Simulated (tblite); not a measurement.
# IPEA1-xTB run of CH7NSi (SMILES NC[SiH3])

Aim: the electronic atomisation energy of CH7NSi at IPEA1-xTB, from 5 runs. The job is set up through a Python script.

The results are computed with tblite 0.8.0.

16 further runs of the same task are left out: 2 that didn't finish, 14 set aside as unsound or not needed.

## Step 1: The molecule

CH7NSi: 10 atoms, total charge 0, spin state singlet. As SMILES, `NC[SiH3]`. Geometry: relaxed at GFN2-xTB. This is one conformer, not always the lowest.

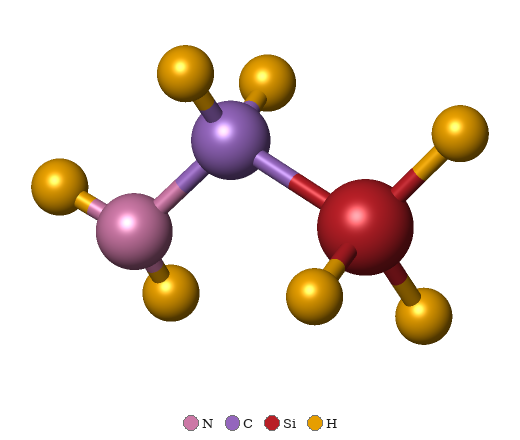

The structure, seen from a chosen angle (nitrogen pink, carbon purple, silicon red, hydrogen amber).

## Step 2: Energy and gradient at IPEA1-xTB

Input file xtb_job.py:

```python
import json
import numpy as np
from tblite.interface import Calculator

symbols = ["N", "C", "Si", "H", "H", "H", "H", "H", "H", "H"]
numbers = np.array([7, 6, 14, 1, 1, 1, 1, 1, 1, 1])
positions = np.array([  # bohr
    [-2.459308, 1.050612, -0.931729],
    [0.289034, 1.083097, -0.733743],
    [1.353422, -1.450289, 1.594872],
    [-3.046919, -0.625235, -1.654606],
    [-3.077117, 2.431530, -2.112393],
    [0.831461, 2.949541, -0.035886],
    [1.238848, 0.846635, -2.573448],
    [0.589821, -3.927474, 0.611459],
    [0.166844, -1.001744, 4.044260],
    [4.113896, -1.356672, 1.791215],
])

tb = Calculator("IPEA1-xTB", numbers, positions, charge=0, uhf=0)
tb.set("verbosity", 0)
tb.set("accuracy", 0.1)
tb.add("spin-polarization", 1.0)
wfn = tb.singlepoint()

print(f"total energy: {wfn.get('energy'):.8f} Eh")
eps = np.atleast_2d(wfn.get("orbital-energies")) * 27.211386
occ = np.atleast_2d(wfn.get("orbital-occupations"))
filled = occ.sum(axis=0) if eps.shape[0] == 1 else occ[0]
homo = np.nonzero(filled > 0.5)[0].max()
print(f"HOMO {eps[0, homo]:.4f} eV")
if homo + 1 < eps.shape[1]:
    print(f"LUMO {eps[0, homo + 1]:.4f} eV, gap {eps[0, homo + 1] - eps[0, homo]:.4f} eV")
mu = wfn.get("dipole") * 2.541746
print(f"|mu|: {np.linalg.norm(mu):.4f} D, components " + " ".join(f"{c:.4f}" for c in mu))
q = wfn.get("charges")
g = wfn.get("gradient")
print("atom     charge      dE/dx        dE/dy        dE/dz   (Eh/bohr)")
for i, s in enumerate(symbols):
    print(f"{s:<2}{i + 1:<3} {q[i]:9.4f} {g[i, 0]:12.7f} {g[i, 1]:12.7f} {g[i, 2]:12.7f}")
print(f"gradient norm {np.linalg.norm(g):.6f} Eh/bohr")
out = {k: np.asarray(wfn.get(k)).tolist() for k in ("energy", "gradient", "charges", "dipole", "orbital-energies", "orbital-occupations")}
out.update(symbols=symbols, positions=(positions * 0.529177210903).tolist())
json.dump(out, open("results.json", "w"))
```

Started as:

```
$ python xtb_job.py
```

What it wrote:

```text
total energy: -12.04958991 Eh
HOMO -11.1070 eV
LUMO -6.1854 eV, gap 4.9217 eV
|mu|: 2.1887 D, components 0.0103 0.4397 -2.1441
atom     charge      dE/dx        dE/dy        dE/dz   (Eh/bohr)
N 1     -0.3319   -0.0008200    0.0056104   -0.0058876
C 2     -0.0325   -0.0136003    0.0092471   -0.0101471
Si3      0.1342    0.0039608    0.0068482   -0.0039372
H 4      0.1506    0.0033986    0.0049872    0.0027971
H 5      0.1478    0.0024622   -0.0043746    0.0019485
H 6      0.0457   -0.0018894   -0.0074394    0.0027160
H 7      0.0434    0.0022635   -0.0058565    0.0079950
H 8     -0.0546   -0.0036799   -0.0129017   -0.0063003
H 9     -0.0518   -0.0059021    0.0027399    0.0115405
H 10    -0.0509    0.0138067    0.0011394   -0.0007248
gradient norm 0.036727 Eh/bohr
```

Wall time 0.17 s (1 thread of Intel Xeon at 2.70GHz, shared host).

## Step 3: The C atom: the energy at IPEA1-xTB

Input file molecule.xyz:

```xyz
1
start geometry
C      0.000000     0.000000     0.000000
```

Input file run.py:

```python
"""IPEA1-xTB single point"""
import json
import numpy as np
from tblite.interface import Calculator
from tblite.interface import symbols_to_numbers

symbols = list(map(str, np.loadtxt("molecule.xyz", skiprows=2, usecols=0, dtype=str, ndmin=1)))
numbers = np.array(symbols_to_numbers(symbols))
positions = np.loadtxt("molecule.xyz", skiprows=2, usecols=(1, 2, 3), ndmin=2) / 0.529177210903

tb = Calculator("IPEA1-xTB", numbers, positions, charge=0, uhf=2)
tb.set("accuracy", 0.1)
tb.add("spin-polarization", 1.0)
wfn = tb.singlepoint()

print(f"Energy: {wfn.get('energy') * 627.5095:.8f} kcal/mol")
eps = np.atleast_2d(wfn.get("orbital-energies")) * 27.211386
occ = np.atleast_2d(wfn.get("orbital-occupations"))
filled = occ.sum(axis=0) if eps.shape[0] == 1 else occ[0]
homo = np.nonzero(filled > 0.5)[0].max()
print(f"HOMO {eps[0, homo]:.4f} eV")
if homo + 1 < eps.shape[1]:
    print(f"LUMO {eps[0, homo + 1]:.4f} eV, gap {eps[0, homo + 1] - eps[0, homo]:.4f} eV")
mu = wfn.get("dipole") * 2.541746
print(f"Dipole moment: {np.linalg.norm(mu):.4f} D, components " + " ".join(f"{c:.4f}" for c in mu))
q = wfn.get("charges")
print("Charges:", " ".join(f"{s}{i + 1}={c:+.4f}" for i, (s, c) in enumerate(zip(symbols, q))))
out = {k: np.asarray(wfn.get(k)).tolist() for k in ("energy", "gradient", "charges", "dipole", "orbital-energies", "orbital-occupations")}
out.update(symbols=symbols, positions=(positions * 0.529177210903).tolist())
json.dump(out, open("results.json", "w"))
```

Run the same way, it converges to -1.93940 Eh (log not shown).

## Step 4: The H atom: the energy at IPEA1-xTB

Input file input.xyz:

```xyz
1
start geometry
H      0.000000     0.000000     0.000000
```

Input file xtb_job.py:

```python
import json
import numpy as np
from tblite.interface import Calculator
from tblite.interface import symbols_to_numbers

symbols = list(map(str, np.loadtxt("input.xyz", skiprows=2, usecols=0, dtype=str, ndmin=1)))
numbers = np.array(symbols_to_numbers(symbols))
positions = np.loadtxt("input.xyz", skiprows=2, usecols=(1, 2, 3), ndmin=2) / 0.5291772

calculator = Calculator("IPEA1-xTB", numbers, positions, charge=0, uhf=1)
calculator.set("accuracy", 0.1)
calculator.add("spin-polarization", 1.0)
res = calculator.singlepoint()

print(f"E(total): {res.get('energy') * 2625.4996:.8f} kJ/mol")
eps = np.atleast_2d(res.get("orbital-energies")) * 27.211386
occ = np.atleast_2d(res.get("orbital-occupations"))
filled = occ.sum(axis=0) if eps.shape[0] == 1 else occ[0]
homo = np.nonzero(filled > 0.5)[0].max()
print(f"HOMO {eps[0, homo]:.4f} eV")
if homo + 1 < eps.shape[1]:
    print(f"LUMO {eps[0, homo + 1]:.4f} eV, gap {eps[0, homo + 1] - eps[0, homo]:.4f} eV")
mu = res.get("dipole") * 2.541746
print(f"Dipole moment: {np.linalg.norm(mu):.4f} D, components " + " ".join(f"{c:.4f}" for c in mu))
q = res.get("charges")
print("Charges:", " ".join(f"{s}{i + 1}={c:+.4f}" for i, (s, c) in enumerate(zip(symbols, q))))
out = {k: np.asarray(res.get(k)).tolist() for k in ("energy", "gradient", "charges", "dipole", "orbital-energies", "orbital-occupations")}
out.update(symbols=symbols, positions=(positions * 0.529177210903).tolist())
json.dump(out, open("results.json", "w"))
```

Run the same way, it converges to -0.42249 Eh (log not shown).

## Step 5: The N atom: the energy at IPEA1-xTB

Input file start.xyz:

```xyz
1
start geometry
N      0.000000     0.000000     0.000000
```

Input file script.py:

```python
import json
import numpy as np
from tblite.interface import Calculator
from tblite.interface import symbols_to_numbers

symbols = list(map(str, np.loadtxt("start.xyz", skiprows=2, usecols=0, dtype=str, ndmin=1)))
numbers = np.array(symbols_to_numbers(symbols))
positions = np.loadtxt("start.xyz", skiprows=2, usecols=(1, 2, 3), ndmin=2) / 0.52917721

calc = Calculator("IPEA1-xTB", numbers, positions, charge=0, uhf=3)
calc.set("accuracy", 0.1)
calc.add("spin-polarization", 1.0)
res = calc.singlepoint()

print(f"total energy: {res.get('energy') * 2625.4996:.8f} kJ/mol")
eps = np.atleast_2d(res.get("orbital-energies")) * 27.211386
occ = np.atleast_2d(res.get("orbital-occupations"))
filled = occ.sum(axis=0) if eps.shape[0] == 1 else occ[0]
homo = np.nonzero(filled > 0.5)[0].max()
print("  MO   occupation   energy/eV")
for i in range(max(0, homo - 4), min(eps.shape[1], homo + 5)):
    print(f"{i + 1:4d} {filled[i]:10.4f} {eps[0, i]:12.4f}")
mu = res.get("dipole") * 2.541746
print(f"|mu|: {np.linalg.norm(mu):.4f} D, components " + " ".join(f"{c:.4f}" for c in mu))
q = res.get("charges")
print("Charges:", " ".join(f"{s}{i + 1}={c:+.4f}" for i, (s, c) in enumerate(zip(symbols, q))))
out = {k: np.asarray(res.get(k)).tolist() for k in ("energy", "gradient", "charges", "dipole", "orbital-energies", "orbital-occupations")}
out.update(symbols=symbols, positions=(positions * 0.529177210903).tolist())
json.dump(out, open("results.json", "w"))
```

Started as:

```
$ python script.py
```

What it wrote:

```text
------------------------------------------------------------
  cycle        total energy    energy error   density error
------------------------------------------------------------
      1     -3.471984086780  -3.4719841E+00   1.2247449E+00
      2     -3.471984086780   0.0000000E+00   7.3484692E-01
      3     -3.471984086780   0.0000000E+00   4.4086407E-05
      4     -3.471984086780   0.0000000E+00   3.0838902E-13
------------------------------------------------------------

 total:                                   0.001 sec
total energy: -9115.69283105 kJ/mol
  MO   occupation   energy/eV
   1     1.0000     -26.2857
   2     1.0000     -16.5041
   3     1.0000     -16.5041
   4     1.0000     -16.5041
   5     0.0000      -8.1272
|mu|: 0.0000 D, components -0.0000 0.0000 0.0000
Charges: N1=+0.0000
```

Wall time 0.2 s (1 thread of Intel Xeon at 2.70GHz, shared host).

## Step 6: The Si atom: a single-point energy at IPEA1-xTB

Input file input.xyz:

```xyz
1

Si     0.000000     0.000000     0.000000
```

Input file xtb_job.py:

```python
"""IPEA1-xTB single point"""
import json
import numpy as np
from tblite.interface import Calculator
from tblite.interface import symbols_to_numbers

symbols = list(map(str, np.loadtxt("input.xyz", skiprows=2, usecols=0, dtype=str, ndmin=1)))
numbers = np.array(symbols_to_numbers(symbols))
positions = np.loadtxt("input.xyz", skiprows=2, usecols=(1, 2, 3), ndmin=2) / 0.52917721

calculator = Calculator("IPEA1-xTB", numbers, positions, charge=0, uhf=2)
calculator.set("verbosity", 0)
calculator.set("accuracy", 0.1)
calculator.add("spin-polarization", 1.0)
wfn = calculator.singlepoint()

print(f"Energy: {wfn.get('energy') * 2625.4996:.8f} kJ/mol")
eps = np.atleast_2d(wfn.get("orbital-energies")) * 27.211386
occ = np.atleast_2d(wfn.get("orbital-occupations"))
filled = occ.sum(axis=0) if eps.shape[0] == 1 else occ[0]
homo = np.nonzero(filled > 0.5)[0].max()
print("  MO   occupation   energy/eV")
for i in range(max(0, homo - 4), min(eps.shape[1], homo + 5)):
    print(f"{i + 1:4d} {filled[i]:10.4f} {eps[0, i]:12.4f}")
mu = wfn.get("dipole") * 2.541746
print(f"|mu|: {np.linalg.norm(mu):.4f} D, components " + " ".join(f"{c:.4f}" for c in mu))
q = wfn.get("charges")
print("Charges:", " ".join(f"{s}{i + 1}={c:+.4f}" for i, (s, c) in enumerate(zip(symbols, q))))
out = {k: np.asarray(wfn.get(k)).tolist() for k in ("energy", "gradient", "charges", "dipole", "orbital-energies", "orbital-occupations")}
out.update(symbols=symbols, positions=(positions * 0.529177210903).tolist())
json.dump(out, open("results.json", "w"))
```

Run the same way, it converges to -1.65220 Eh (log not shown).

## Step 7: Summary of results

At IPEA1-xTB:

| quantity | value |
| --- | --- |
| molecule: total energy | -12.04959 Eh |
| molecule: dipole moment | 2.19 D |
| molecule: HOMO energy | -11.11 eV |
| molecule: LUMO energy | -6.19 eV |
| molecule: HOMO–LUMO gap | 4.92 eV |
| molecule: largest force on an atom | 0.994 eV/Å |
| C atom: total energy | -1.93940 Eh |
| C atom: dipole moment | 0.00 D |
| C atom: HOMO energy (as the program lists it) | -11.01 eV |
| C atom: LUMO energy (as the program lists it) | -4.73 eV |
| C atom: largest force on an atom | 0.000 eV/Å |
| H atom: total energy | -0.42249 Eh |
| H atom: dipole moment | 0.00 D |
| H atom: HOMO energy (as the program lists it) | -12.47 eV |
| H atom: largest force on an atom | 0.000 eV/Å |
| N atom: total energy | -3.47198 Eh |
| N atom: dipole moment | 0.00 D |
| N atom: HOMO energy (as the program lists it) | -16.50 eV |
| N atom: LUMO energy (as the program lists it) | -8.13 eV |
| N atom: largest force on an atom | 0.000 eV/Å |
| Si atom: total energy | -1.65220 Eh |
| Si atom: dipole moment | 0.00 D |
| Si atom: HOMO energy (as the program lists it) | -8.34 eV |
| Si atom: LUMO energy (as the program lists it) | -3.14 eV |
| Si atom: largest force on an atom | 0.000 eV/Å |
| electronic atomisation energy | 55.201 eV |

What this shows: Taking the molecule apart into free atoms costs 55.20 eV (5326 kJ/mol), before zero-point energy and without spin-orbit coupling. The largest force (molecule) is 0.99 eV/Å: the shape isn't a stationary point for this species at this level. Tight-binding and semi-empirical models aren't fitted to free atoms, so this value can be far from the true one. Mulliken charges (molecule) run from -0.33 on N1 to +0.15 on H4.
